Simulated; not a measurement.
Input

```
crystal:
  lattice:
    - [2.89988257, 0.0, 0.0]
    - [-1.449941285, 2.5113719736, 0.0]
    - [0.0, 0.0, 6.3493483107]
  atoms:
    - { symbol: Zr, position: [0.0, 0.0, 0.0] }
    - { symbol: Mn, position: [0.3333333333, 0.6666666667, 0.6458133012], spin: 1.09 }
    - { symbol: Mn, position: [0.6666666667, 0.3333333333, 0.3541866988], spin: 1.09 }
    - { symbol: "N", position: [0.3333333333, 0.6666666667, 0.222311256] }
    - { symbol: "N", position: [0.6666666667, 0.3333333333, 0.777688744] }
basis:
  ecutwfc: 420
kpoints:
  mp_grid: { grid: [12, 12, 6] }
hamiltonian:
  xc: pbe
scf:
  occupations: { method: gaussian, width: 0.1 }
output:
  forces: true
  stress: true
  eigenvalues: true
  populations: true
  write_density: true
  write_potential: true
  elf: true
  volumetric_format: npy
magnetization:
  spin_polarized: true
relax:
  adjacent_minimum: "off"
  f_tol: 0.01
  max_steps: 30
  cell: { stress_tol: 0.1, fix: [volume] }
```

Launched as:

```sh
dft run input.yaml --threads 1 --pin off --max-ram 2560MiB --backend cpu --events-out ev --progress --plain --runs-dir out
```

Below, planes, directions and counts refer to the conventional cell (a = 2.90 Å, b = 2.90 Å, c = 6.34 Å, α = 90.00°, β = 90.00°, γ = 120.00°).

Space group P-3m1; a generated structure, not necessarily the stable one; changed on purpose from its base cell (volume × 0.88, shape and atoms relaxed); computed pressure about 41 GPa in this cell; spin-polarised.

Computed with DFT PBE, scalar-relativistic, plane waves, PAW.

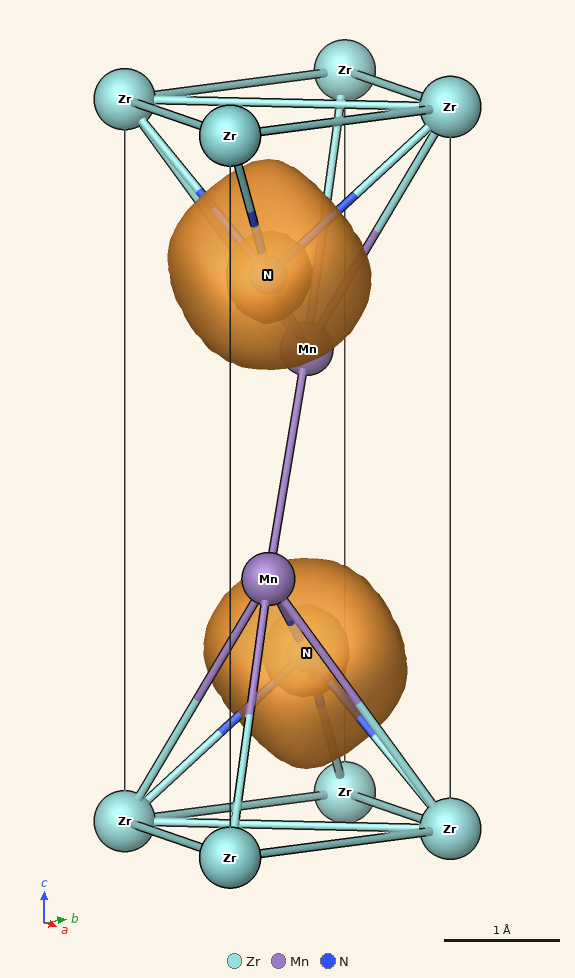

ZrMn$_{2}$N$_{2}$. Isosurface of the ELF at 0.6 (orange), seen slightly off an axis. Only the valence region is drawn (cores and ρ < 0.01 e/Å³ removed). Sticks mark near contacts.

In a PAW calculation such maps are meaningful between the atoms, not at the nuclei.

Question: Where are the electrons localised?

Answer: At this value the surface marks out two regions wrapped around N (the valence shell of each), counted in one cell of 5 atoms. Regions shared between cells count once.

Values along some short contacts:
Mn–N (1.87 Å): the ELF peaks at about 0.80 in the valence shell of N, 0.6 Å from its nucleus, and is about 0.30 at the midpoint: no shared electron pair shows on this line. Zr–N (2.19 Å): the ELF peaks at about 0.80 in the valence shell of N, 0.6 Å from its nucleus, and drops to about 0.15 between the two atoms: no shared electron pair shows on this line.

The PBE fixed-volume relaxation behind this (5 atoms in its input) took 3.9 min on one thread of Arm Neoverse N1, with a peak memory of 0.54 GiB. The host was shared, and the program was a development build.
